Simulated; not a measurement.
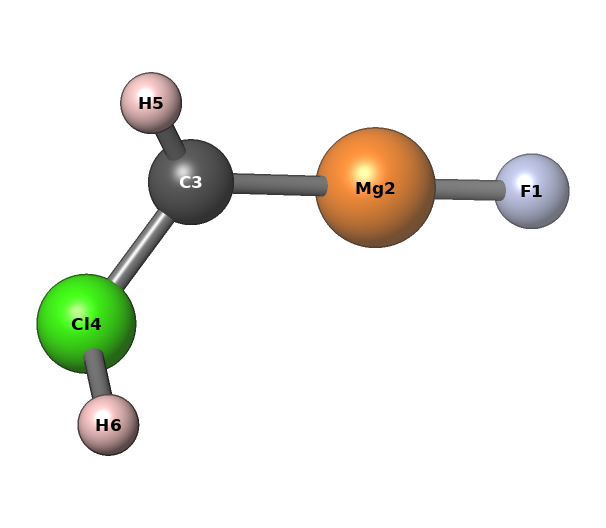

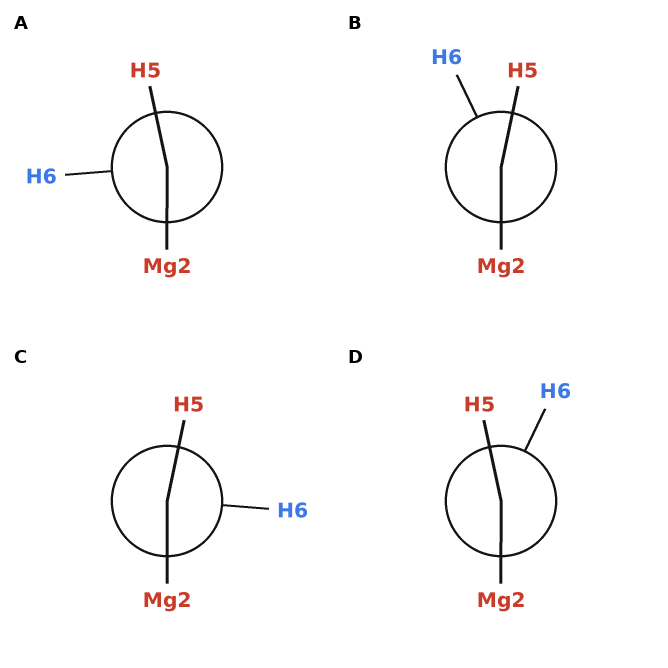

Atoms fade into the background with distance from the viewer. Bonds that would overlap in a projection are set slightly apart. The geometry was computed by an optimisation with PBE-D4/def2-SVP. No frequency run is at hand to confirm it as a minimum.

### Which Newman projection shows the view along C3–Cl4, with C3 in front?

A. The torsion angle Mg2–C3–Cl4–H6 is 86°, about perpendicular.

The run behind this (6 atoms in its input) took 21 s on 2 threads of Arm Neoverse V2. The host was shared, so the time is rough. The program was a development build.
